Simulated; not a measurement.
## H2O on Nb(110), hollow start, 2x2 cell: work function, bands and core levels

What would XPS and UPS show for H2O on Nb(110), hollow start, 2x2 cell?

Method: DFT, PBE, plane-wave PAW, default files, scalar-relativistic.

## 1. Starting point

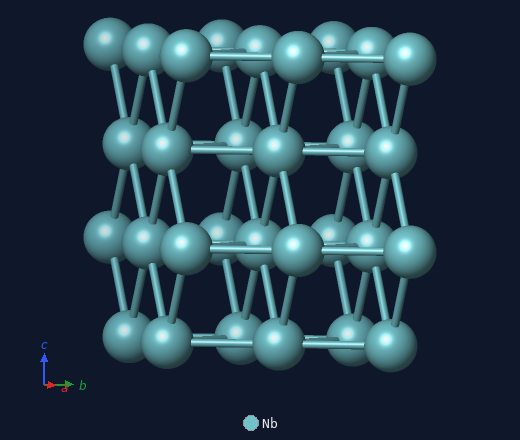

The cell as given, from the side, with the c axis up (niobium teal). 2×2×1 cells are drawn. Some periodic images of atoms are drawn too.

The cell holds 4 atoms: 4 Nb. Cell: a = 3.310 Å, b = 2.867 Å, c = 22.022 Å, α = 90.0°, β = 90.0°, γ = 54.7°. It derives from Nb. Vacuum lies along c.

## 2. The clean face

The clean face is the reference for what the added atoms change.

Contents of input.yaml:

```yaml
crystal:
  lattice:
    - [3.31, 0.0, 0.0]
    - [1.655, 2.3405234457, 0.0]
    - [0.0, 0.0, 22.0215703372]
  atoms:
    - { symbol: Nb, position: [0.0, 0.0, 0.659424833] }
    - { symbol: Nb, position: [0.5, 0.0, 0.553141611] }
    - { symbol: Nb, position: [0.0, 0.0, 0.446858389] }
    - { symbol: Nb, position: [0.5, 0.0, 0.340575167] }
kpoints:
  mp_grid: { grid: [16, 16, 1] }
scf:
  occupations: { method: fermi_dirac, width: 0.05 }
  n_extra_bands: 12
hamiltonian:
  xc: pbe
  pseudopotentials: { kind: paw }
output:
  forces: true
  write_potential: true
  volumetric_format: []
  dos:
    projected: true
    de: 0.05
    e_range: [-30, 12]
    method: { smearing: { sigma: 0.1, scheme: gaussian } }
efield:
  axis: 3
  dipole_correction: true
relax:
  f_tol: 0.03
  max_steps: 50
  constraints: [{ sites: [2, 3] }]
```

Started as:

```sh
dft run input.yaml --threads 8 --pin off --max-ram 20480MiB --backend cpu --events-out ev --progress --plain --runs-dir out
```

Numbers of over 12 decimals in the logs are rounded to 6 here.

The log of the run:

```text
scf.n_extra_bands = 12 over 26 filled bands (N_el = 52.0): the run solves 38 bands
Engine: dft, x86_64-unknown-linux-gnu
Pseudopotentials: kind: paw
Pseudopotential: Nb, paw, valence charge 13, recommended cutoff 420 eV (normal), Nb.paw
Functional definition: PBE
  parameter kappa = 0.804
  parameter beta = 0.066725
  exchange = pbe_x(kappa = kappa, mu = beta*pi^2/3)
  correlation = pbe_c(beta = beta)
Crystal: 4 atoms, lattice volume = 170.604 Å³
Basis set: ecut = 420 eV, 3347 PW (Γ), exchange–correlation on 48×40×300 points (8 copies of the dense FFT grid, shifted against one another)
Bands: 38, of which v1, the nominal top of the filled ones, is band 26 counted from 1 (25 counted from 0)
Symmetry: 4 space group operations
k-points: 73 of 256
Non-local potential: Nb, projectors of the file, l = 0: 3, l = 1: 2, l = 2: 2, l = 3: 1
PAW form: soft (Blöchl's): semilocal exchange-correlation on the pseudo side does not see the compensation charge
PAW one-centre angular grid: Nb, 590 points (default); XC on 64 Gauss nodes
Initial density: superposition of atomic densities (neutral atoms: chi_scale 0, normalization atom), corrected by the library's trained network
Initial wavefunctions: pseudopotential atomic-orbital guess
Functional: x = pbe(κ = 0.804, μ = 0.219515), c = pbe(β = 0.066725)
SCF iter   1: F=—  HF=-18207.215434 eV  |F-HF|=—  |Δ(HF+E_count)|=         —  Δρ=1.05e-2  dr2=3.48e0  ethr=1.77e-3  p=0.000 e·Å  D=1.77e-13 V/Å  ΔV_dip=-0.00 eV  dr2_dipole=2.90e-6  V_vac-E_F(+/−)=4.88/4.88 eV  ⟨swp⟩=7.4  Hψ=11995  notcnv=0  defer=36
efield: sawtooth ramp at fractional position 0.9500 (placed from the atoms, in the widest stretch of the axis that holds none; the zero of the levels goes with the place), width 0.1000; the density the first Hamiltonian is built on has a dipole p = 0.000 e·Å; the dipole correction subtracts the counter field D = 1.77e-13 V/Å, which shifts the + side's vacuum level by -0.00 eV against the − side's; the planar-averaged density in the ramp window peaks in size at 2.9e-5 e/Å³
preconditioner: auto → LDOS  [metal: Δε(μ)=0.003 eV  Ē_g=4.469 eV  σ=0.050 eV  W_gap=0.01  n_scr=14 (ndim 8)  ℏωp=12.7 eV  f_vac=0.492  D(μ)=4.91/eV (n_scr^D=16)  β→1.0]
SCF iter   2: F=—  HF=-18207.107962 eV  |F-HF|=—  |Δ(HF+E_count)|=   1.07e-1  Δρ=3.13e-3  dr2=1.68e-1  ethr=1.77e-3  p=-0.000 e·Å  D=-4.55e-7 V/Å  ΔV_dip=0.00 eV  dr2_dipole=1.10e-6  V_vac-E_F(+/−)=4.48/4.48 eV  ⟨swp⟩=1.9  Hψ=3644  notcnv=0  defer=169
SCF iter   3: F=—  HF=-18207.104222 eV  |F-HF|=—  |Δ(HF+E_count)|=   3.74e-3  Δρ=7.89e-4  dr2=1.03e-2  ethr=3.22e-4  p=-0.000 e·Å  D=-2.34e-6 V/Å  ΔV_dip=0.00 eV  dr2_dipole=1.99e-7  V_vac-E_F(+/−)=4.55/4.55 eV  ⟨swp⟩=2.0  Hψ=3087  notcnv=0  defer=239
SCF iter   4: F=—  HF=-18207.103559 eV  |F-HF|=—  |Δ(HF+E_count)|=   6.63e-4  Δρ=1.85e-4  dr2=1.20e-4  ethr=1.97e-5  p=0.000 e·Å  D=6.89e-7 V/Å  ΔV_dip=-0.00 eV  dr2_dipole=3.00e-9  V_vac-E_F(+/−)=4.53/4.53 eV  ⟨swp⟩=2.0  Hψ=3257  notcnv=0  defer=240
iter 5 did not close the SCF: its close was put off for the readings that it lacked (scf_convergence_deferred on its scf_iter line)
SCF iter   5: F=-18207.103558 eV  HF=-18207.103557 eV  |F-HF|=1.06e-6  |Δ(HF+E_count)|=   2.18e-6  Δρ=3.83e-5  dr2=4.32e-6  ethr=2.30e-7  p=0.000 e·Å  D=3.86e-7 V/Å  ΔV_dip=-0.00 eV  dr2_dipole=1.72e-10  V_vac-E_F(+/−)=4.53/4.53 eV  ⟨swp⟩=2.0  Hψ=3462  notcnv=0  defer=238
SCF iter   6: F=-18207.103560 eV  HF=-18207.103561 eV  |F-HF|=5.83e-7  |Δ(HF+E_count)|=   3.66e-6  Δρ=1.23e-5  dr2=1.02e-6  ethr=8.30e-9  p=0.000 e·Å  D=2.99e-7 V/Å  ΔV_dip=-0.00 eV  dr2_dipole=1.91e-12  V_vac-E_F(+/−)=4.53/4.53 eV  ⟨swp⟩=13.8  Hψ=23621  notcnv=0
SCF 1 converged in 6 iterations: F = -18207.103560 eV  dr2 = 1.02e-6
  greatest PAW one-centre occupation: 0.998 electrons in one spin orbital (limit 2), on the Nb atom at site 1 (counted from 0), in its partial waves of l = 0
relax step   1: F+E_penalty+E_count = -18207.10356019 eV  Δ(F+E_penalty+E_count) = +0.000e0 eV  max|allowed force component| = 4.081e-1 eV/Å  Δτ_max = 0.0000 Å  (6 SCF iters, dr2 threshold 2.25e-5 eV, accepted)
Initial density: handed on by an earlier stage of this run
Initial wavefunctions: those handed on with the density
iter 1 solved again at ethr=1.91e-3 eV; its pass at ethr=3.10e-3 eV (dr2=9.96e-1 eV) is discarded
SCF iter   1: F=—  HF=-18207.172203 eV  |F-HF|=—  |Δ(HF+E_count)|=         —  Δρ=1.13e-2  dr2=9.46e-1  ethr=1.91e-3  p=0.000 e·Å  D=2.68e-7 V/Å  ΔV_dip=-0.00 eV  dr2_dipole=9.20e-3  V_vac-E_F(+/−)=4.57/4.57 eV  ⟨swp⟩=1.0  Hψ=10262  notcnv=0  defer=191
efield: sawtooth ramp at fractional position 0.9500 (handed on by an earlier solve), width 0.1000; the density the first Hamiltonian is built on has a dipole p = 0.000 e·Å; the dipole correction subtracts the counter field D = 2.68e-7 V/Å, which shifts the + side's vacuum level by -0.00 eV against the − side's; the planar-averaged density in the ramp window peaks in size at 8.9e-6 e/Å³
preconditioner: auto → LDOS  [metal: Δε(μ)=0.016 eV  Ē_g=4.562 eV  σ=0.050 eV  W_gap=0.08  n_scr=14 (ndim 8)  ℏωp=12.7 eV  f_vac=0.498  D(μ)=4.79/eV (n_scr^D=14)  β→1.0]
SCF iter   2: F=—  HF=-18207.121773 eV  |F-HF|=—  |Δ(HF+E_count)|=   5.04e-2  Δρ=5.05e-3  dr2=1.87e-1  ethr=1.82e-3  p=0.012 e·Å  D=1.24e-2 V/Å  ΔV_dip=-0.27 eV  dr2_dipole=1.62e-3  V_vac-E_F(+/−)=4.26/4.53 eV  ⟨swp⟩=2.2  Hψ=3834  notcnv=0  defer=194
SCF iter   3: F=—  HF=-18207.107789 eV  |F-HF|=—  |Δ(HF+E_count)|=   1.40e-2  Δρ=1.83e-3  dr2=2.53e-2  ethr=3.59e-4  p=0.005 e·Å  D=4.81e-3 V/Å  ΔV_dip=-0.11 eV  dr2_dipole=1.66e-3  V_vac-E_F(+/−)=4.44/4.55 eV  ⟨swp⟩=2.8  Hψ=4238  notcnv=0  defer=235
SCF iter   4: F=—  HF=-18207.104446 eV  |F-HF|=—  |Δ(HF+E_count)|=   3.34e-3  Δρ=3.85e-4  dr2=5.27e-4  ethr=4.86e-5  p=0.005 e·Å  D=5.75e-3 V/Å  ΔV_dip=-0.13 eV  dr2_dipole=1.27e-5  V_vac-E_F(+/−)=4.42/4.54 eV  ⟨swp⟩=2.4  Hψ=4315  notcnv=0  defer=248
SCF iter   5: F=—  HF=-18207.104356 eV  |F-HF|=—  |Δ(HF+E_count)|=   8.96e-5  Δρ=1.10e-4  dr2=3.97e-5  ethr=1.01e-6  p=0.005 e·Å  D=5.71e-3 V/Å  ΔV_dip=-0.13 eV  dr2_dipole=2.86e-6  V_vac-E_F(+/−)=4.42/4.54 eV  ⟨swp⟩=2.5  Hψ=3863  notcnv=0  defer=249
SCF iter   6: F=-18207.104366 eV  HF=-18207.104372 eV  |F-HF|=5.31e-6  |Δ(HF+E_count)|=   1.54e-5  Δρ=3.19e-5  dr2=6.20e-6  ethr=2.00e-8  p=0.005 e·Å  D=5.53e-3 V/Å  ΔV_dip=-0.12 eV  dr2_dipole=2.10e-6  V_vac-E_F(+/−)=4.42/4.54 eV  ⟨swp⟩=17.6  Hψ=24614  notcnv=0
SCF 2 converged in 6 iterations: F = -18207.104366 eV  dr2 = 6.20e-6
  Residual-converged pass: ⟨swp⟩=1.0  Hψ=3067  notcnv=0  max |occ|·‖R‖ = 7.0e-9 eV (tolerance 1.0e-8 eV)  dr2=6.20e-6  dr2_onsite=3.37e-8  max |Δocc| = 2.5e-10
relax step   2: F+E_penalty+E_count = -18207.10436628 eV  Δ(F+E_penalty+E_count) = -8.061e-4 eV  max|allowed force component| = 5.159e-1 eV/Å  Δτ_max = 0.1926 Å  (6 SCF iters, dr2 threshold 1.04e-5 eV, accepted)
iter 1 solved again at ethr=4.84e-4 eV; its pass at ethr=3.10e-3 eV (dr2=2.52e-1 eV) is discarded
SCF iter   1: F=—  HF=-18207.143816 eV  |F-HF|=—  |Δ(HF+E_count)|=         —  Δρ=5.45e-3  dr2=2.55e-1  ethr=4.84e-4  p=0.005 e·Å  D=5.53e-3 V/Å  ΔV_dip=-0.12 eV  dr2_dipole=3.56e-3  V_vac-E_F(+/−)=4.40/4.52 eV  ⟨swp⟩=1.5  Hψ=9172  notcnv=0  defer=232
efield: sawtooth ramp at fractional position 0.9500 (handed on by an earlier solve), width 0.1000; the density the first Hamiltonian is built on has a dipole p = 0.005 e·Å; the dipole correction subtracts the counter field D = 5.53e-3 V/Å, which shifts the + side's vacuum level by -0.12 eV against the − side's; the planar-averaged density in the ramp window peaks in size at 6.3e-6 e/Å³
preconditioner: auto → LDOS  [metal: Δε(μ)=0.012 eV  Ē_g=4.486 eV  σ=0.050 eV  W_gap=0.06  n_scr=14 (ndim 8)  ℏωp=12.7 eV  f_vac=0.494  D(μ)=5.45/eV (n_scr^D=36)  β→1.0]
SCF iter   2: F=—  HF=-18207.130359 eV  |F-HF|=—  |Δ(HF+E_count)|=   1.35e-2  Δρ=1.94e-3  dr2=1.78e-2  ethr=4.84e-4  p=-0.000 e·Å  D=-1.48e-4 V/Å  ΔV_dip=0.00 eV  dr2_dipole=6.94e-6  V_vac-E_F(+/−)=4.55/4.55 eV  ⟨swp⟩=2.2  Hψ=3440  notcnv=0  defer=232
SCF iter   3: F=—  HF=-18207.129134 eV  |F-HF|=—  |Δ(HF+E_count)|=   1.22e-3  Δρ=9.44e-4  dr2=7.11e-3  ethr=3.42e-5  p=0.003 e·Å  D=3.26e-3 V/Å  ΔV_dip=-0.07 eV  dr2_dipole=8.46e-4  V_vac-E_F(+/−)=4.46/4.54 eV  ⟨swp⟩=3.3  Hψ=5442  notcnv=0  defer=234
SCF iter   4: F=—  HF=-18207.128123 eV  |F-HF|=—  |Δ(HF+E_count)|=   1.01e-3  Δρ=2.94e-4  dr2=6.74e-4  ethr=1.37e-5  p=0.003 e·Å  D=2.72e-3 V/Å  ΔV_dip=-0.06 eV  dr2_dipole=9.12e-5  V_vac-E_F(+/−)=4.48/4.54 eV  ⟨swp⟩=1.9  Hψ=3340  notcnv=0  defer=235
SCF iter   5: F=—  HF=-18207.128085 eV  |F-HF|=—  |Δ(HF+E_count)|=   3.77e-5  Δρ=5.31e-5  dr2=2.83e-5  ethr=1.30e-6  p=0.002 e·Å  D=2.55e-3 V/Å  ΔV_dip=-0.06 eV  dr2_dipole=5.80e-6  V_vac-E_F(+/−)=4.48/4.54 eV  ⟨swp⟩=2.1  Hψ=3300  notcnv=0  defer=235
SCF iter   6: F=-18207.128085 eV  HF=-18207.128086 eV  |F-HF|=8.02e-7  |Δ(HF+E_count)|=   5.49e-7  Δρ=1.38e-5  dr2=1.02e-6  ethr=3.20e-8  p=0.002 e·Å  D=2.60e-3 V/Å  ΔV_dip=-0.06 eV  dr2_dipole=3.11e-7  V_vac-E_F(+/−)=4.48/4.54 eV  ⟨swp⟩=16.8  Hψ=23307  notcnv=0
SCF 3 converged in 6 iterations: F = -18207.128085 eV  dr2 = 1.02e-6
relax step   3: F+E_penalty+E_count = -18207.12808502 eV  Δ(F+E_penalty+E_count) = -2.372e-2 eV  max|allowed force component| = 1.889e-2 eV/Å  Δτ_max = 0.0912 Å  (6 SCF iters, dr2 threshold 1.66e-5 eV, accepted)
iter 1 solved again at ethr=1.95e-9 eV; its pass at ethr=3.10e-3 eV (dr2=1.02e-6 eV) is discarded
SCF iter   1: F=—  HF=-18207.128060 eV  |F-HF|=—  |Δ(HF+E_count)|=         —  Δρ=1.38e-5  dr2=1.01e-6  ethr=1.95e-9  p=0.002 e·Å  D=2.60e-3 V/Å  ΔV_dip=-0.06 eV  dr2_dipole=3.10e-7  V_vac-E_F(+/−)=4.48/4.54 eV  ⟨swp⟩=1.0  Hψ=7300  notcnv=0
efield: sawtooth ramp at fractional position 0.9500 (handed on by an earlier solve), width 0.1000; the density the first Hamiltonian is built on has a dipole p = 0.002 e·Å; the dipole correction subtracts the counter field D = 2.60e-3 V/Å, which shifts the + side's vacuum level by -0.06 eV against the − side's; the planar-averaged density in the ramp window peaks in size at 6.4e-6 e/Å³
preconditioner: auto → LDOS  [metal: Δε(μ)=0.029 eV  Ē_g=4.486 eV  σ=0.050 eV  W_gap=0.14  n_scr=14 (ndim 8)  ℏωp=12.7 eV  f_vac=0.494  D(μ)=5.21/eV (n_scr^D=28)  β→1.0]
SCF iter   2: F=—  HF=-18207.128086 eV  |F-HF|=—  |Δ(HF+E_count)|=   2.62e-5  Δρ=9.91e-6  dr2=6.47e-7  ethr=1.95e-9  p=0.002 e·Å  D=2.60e-3 V/Å  ΔV_dip=-0.06 eV  dr2_dipole=8.69e-8  V_vac-E_F(+/−)=4.48/4.54 eV  ⟨swp⟩=2.3  Hψ=4094  notcnv=0
SCF iter   3: F=-18207.128086 eV  HF=-18207.128086 eV  |F-HF|=5.05e-8  |Δ(HF+E_count)|=   3.89e-8  Δρ=2.74e-6  dr2=5.69e-8  ethr=1.92e-10  p=0.002 e·Å  D=2.62e-3 V/Å  ΔV_dip=-0.06 eV  dr2_dipole=2.22e-8  V_vac-E_F(+/−)=4.48/4.54 eV  ⟨swp⟩=9.8  Hψ=19895  notcnv=0
SCF 4 converged in 3 iterations: F = -18207.128086 eV  dr2 = 5.69e-8
relax step   4: F+E_penalty+E_count = -18207.12808600 eV  Δ(F+E_penalty+E_count) = -9.780e-7 eV  max|allowed force component| = 1.875e-2 eV/Å  Δτ_max = 0.0000 Å  (3 SCF iters, accepted)
NSCF: frozen V_eff on 73 k-points
the band table was solved once a step of the walk had ended and its energy, with any forces and stress, was formed, with the checks that follow a solve (14228 applications of the Hamiltonian). They found nothing against the state; the energy, forces and stress were not computed again (output.eigenvalues in the input reference)
WARN: The output density's exchange-correlation potential varies sharply where the density is thin. Do not read a vacuum level from v_tot or v_xc, or from such a field of the output density. On a cell that repeats whose density bears no net charge and no dipole along the vacuum's axis use v_es (v_loc + v_h of the components); under efield.dipole_correction with no amplitude use v_es + v_field, which holds any externa [...]
SCF converged after 3 iterations
Free energy (F): -18207.128086 eV
Harris-Foulkes:  -18207.128086 eV  (|F-HF|=5.05e-8)
Internal energy: -18207.084410 eV  (E = F + TS)
E sigma→0 (E₀):  -18207.106248 eV
Entropy (-TS):   -0.043676 eV (-10.919 meV/atom)
Fermi energy:    5.103069 eV
Dipole field:    D = 0.002408 V/Å  (p = 0.002270 e·Å, saw-weighted, corrected)
Work function:   Φ+ = 4.4815 eV   Φ− = 4.5345 eV
Levels:          The Fermi level and band energies are counted from a zero that moves with the ramp; work functions are not
--- Per-component energies (eV) ---
  E_band       = -934.143980
  E_kinetic    = 1574.491829
  E_local      = -42885.475423  (includes V_loc(G=0)·N_el)
  E_nonlocal   = 481.648018
  E_hartree    = 20586.978677
  E_xc         = -699.150896
  E_vxc        = -847.723706  (∫ρ·V_xc dr)
  E_paw        = -12293.976255  (= ΣΔE_a)
  E_vpaw       = -431.038016  (= ΣTr[D̂ρ^β])
  E_aug_tail   = 0.000026  (compensation charges beyond the density's cutoff)
  E_efield     = 0.000003  (sawtooth field / dipole correction)
  E_vefield    = 0.002798  (∫n·V_field dr)
  E_ewald      = 15028.399612
  E_smearing   = -0.043676  (= −TS)
  E_closure    = -0.000000  (closes the sum)
  Σ components = -18207.128086   (vs F -18207.128086, Δ=0.00e0)
--- Forces (eV/Å), atoms counted from 1 ---
  atom   1  Nb     0.00000000     0.00000000     0.01341331
  atom   2  Nb     0.00000000    -0.00000000    -0.01874583
  atom   3  Nb     0.00000000    -0.00000000    -0.44294195
  atom   4  Nb     0.00000000     0.00000000     0.44835747
  max |Σ_I F_I| component: 8.30e-5 eV/Å
--- Band table (eV; the first three rows and the last of 73) ---
  k-point 0: bands = [... 22 lower, 4.5642, 4.6255, 4.7963, 5.1996, 5.3026, 5.6885, 5.7676, 6.8096, ... 8 higher]
  k-point 1: bands = [... 22 lower, 4.6241, 4.7066, 4.8528, 5.2880, 5.3458, 5.5984, 5.6077, 6.3471, ... 8 higher]
  k-point 2: bands = [... 22 lower, 4.5666, 4.9256, 5.0520, 5.1626, 5.2192, 5.4645, 5.5752, 5.7569, ... 8 higher]
  k-point 72: bands = [... 22 lower, 3.9948, 4.4507, 4.5160, 4.5972, 5.1601, 5.1754, 5.3398, 6.8803, ... 8 higher]
--- Relaxed structure (4 steps of the walk, 4 accepted, 0 SCFs on fresh bases) ---
  F+E_penalty+E_count = -18207.12808600 eV   max|allowed force component| = 1.875e-2 eV/Å
  atoms:
    - { symbol: Nb, position: [1.202748278316725e-18, -2.40549655663345e-18, 0.654819] }
    - { symbol: Nb, position: [0.5, 2.892976226514011e-19, 0.553696] }
    - { symbol: Nb, position: [0.0, 0.0, 0.446858389] }
    - { symbol: Nb, position: [0.5, 0.0, 0.340575167] }
```

Elapsed: 9 s, on 8 threads of Intel Xeon 6975P-C (Granite Rapids), shared host; peak memory 0.93 GiB.

Step by step:

| step | energy less that of the first step (eV) | largest force component (eV/Å) |
| --- | --- | --- |
| 1 | 0.0000 | 0.4081 |
| 2 | -0.0008 | 0.5159 |
| 3 | -0.0245 | 0.0189 |
| 4 | -0.0245 | 0.0187 |

Forces are held to the 4 operations that the run works with; a distortion that breaks them can't arise in this run.

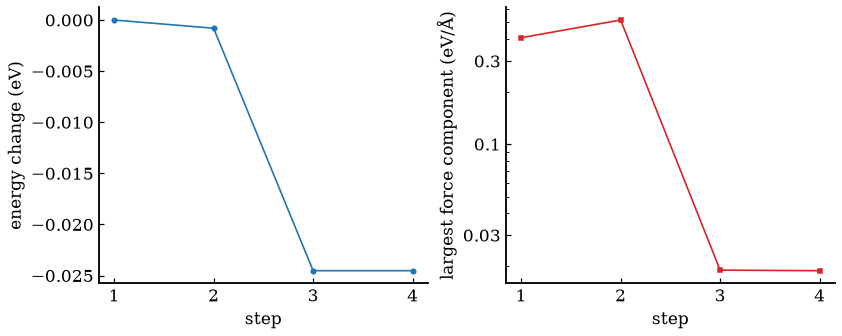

Energy and largest force along the relaxation.

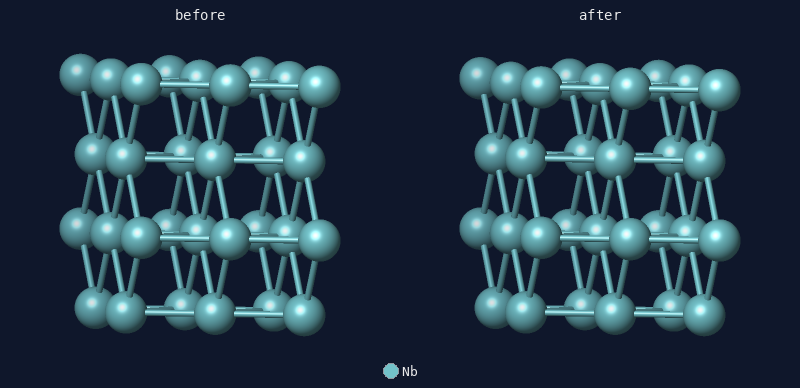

The structure before and after the relaxation, drawn at the same scale.

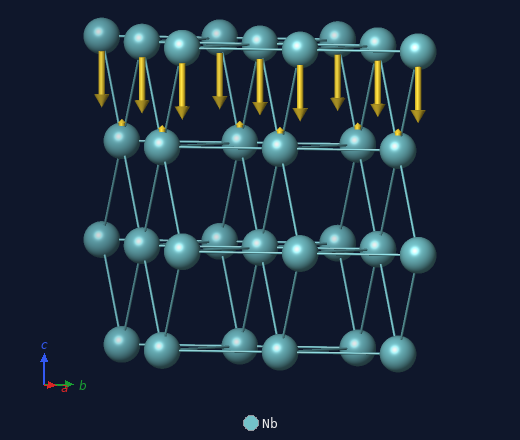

Displacements in the relaxation, exaggerated; the longest in the cell stands for 0.10 Å. 2×2×1 cells are drawn. Some periodic images of atoms are drawn too.

The atoms that moved most (Å):

| atom | dx | dy | dz | length |
| --- | --- | --- | --- | --- |
| Nb1 | 0.000 | 0.000 | -0.101 | 0.101 |
| Nb2 | 0.000 | 0.000 | 0.012 | 0.012 |

This step gave:

| Property | Result |
| --- | --- |
| free energy | -18207.1281 eV |
| energy at zero smearing | -18207.1062 eV |
| smearing term TS | 0.04368 eV |
| Fermi energy | 5.103 eV |
| symmetry operations | 4 |
| zero of energy | Fermi level |
| share of occupied states in no projected shell | 0.0074 of the occupied states in the window |
| DOS at the Fermi level | 5.204 states/eV/cell |
| work function, upper face | 4.479 eV |
| work function, lower face | 4.537 eV |

The DOS has structure finer than the step of the table below, so its rows give means over 2 eV, whole bins alone (the curve runs from -30.0 to 3.02 eV). Peaks (eV: height): total -2.7: 6.11, -1.5: 8.36, -0.5: 7.30, 1.7: 4.70; Nb 4d -2.4: 5.05, -1.5: 8.11, -0.5: 6.23, 1.7: 4.15; Nb 5s -3.4: 1.41, -2.7: 1.05, -0.5: 0.848, 0.1: 0.748; Nb 5p* 0.2: 0.340, 0.8: 0.302, 1.2: 0.310, 1.5: 0.378.

* holds the states left over by the projection beside any projected weight of its own. The DOS by E, zero at the Fermi level; means over each step; values in states/eV/cell:

| E (eV) | total | Nb 4d | Nb 5s | Nb 5p* | Nb 4p |
| --- | --- | --- | --- | --- | --- |
| -8 | 0 | 0 | 0 | 0 | 0 |
| -6 | 0.0640 | 5.4e-4 | 0.0622 | 0.00118 | 0 |
| -4 | 1.47 | 0.806 | 0.631 | 0.0318 | 0 |
| -2 | 5.31 | 4.79 | 0.425 | 0.0987 | 0 |
| 0 | 5.09 | 4.36 | 0.513 | 0.216 | 0 |
| 2 | 4.59 | 4.12 | 0.231 | 0.239 | 0 |

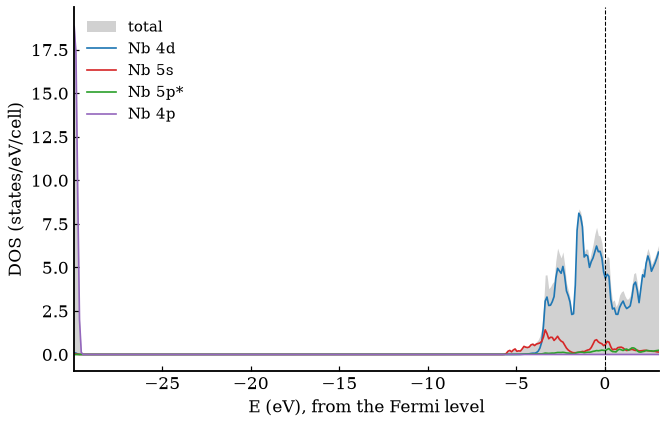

DOS, plotted against E.

Maxima picked by a test of local sharpness, so broad peaks and shoulders can be missing; peaks within 0.45 eV of a curve's cut are left out. Valence peaks, by row:

| photon energy (eV) | binding energy (eV) | height (% of the maximum within 13 eV) | main shell | its share (%) |
| --- | --- | --- | --- | --- |
| 21.2 | 2.5 | 68.37 | Nb 4d | 99.88 |
| 21.2 | 1.3 | 100 | Nb 4d | 99.95 |
| 40.8 | 2.5 | 68.67 | Nb 4d | 99.51 |
| 40.8 | 1.3 | 100 | Nb 4d | 99.88 |
| 60 | 2.5 | 70 | Nb 4d | 97.1 |
| 60 | 1.3 | 100 | Nb 4d | 99.34 |
| 1487 | 2.5 | 71.06 | Nb 4d | 94.68 |
| 1487 | 1.3 | 100 | Nb 4d | 98.76 |
| 8048 | 2.7 | 91.43 | Nb 4d | 55.24 |
| 8048 | 0.55 | 100 | Nb 4d | 70.22 |

(Continued in part 2 of 6.)

[Logs are printed without paths, hosts, clocks, repeated set-up lines and the standing remarks that a program may print on its own settings, such as how far it seeks lower states.]

[Hosts, paths, dates, database ids (printed as entryN), source tags and the programs' standing remarks are cut or masked in the printed files.]

[Maps of the electrostatic potential energy from the program leave out the sawtooth potential of an applied field or a dipole correction, so their vacuum need not be flat; work functions include it.]
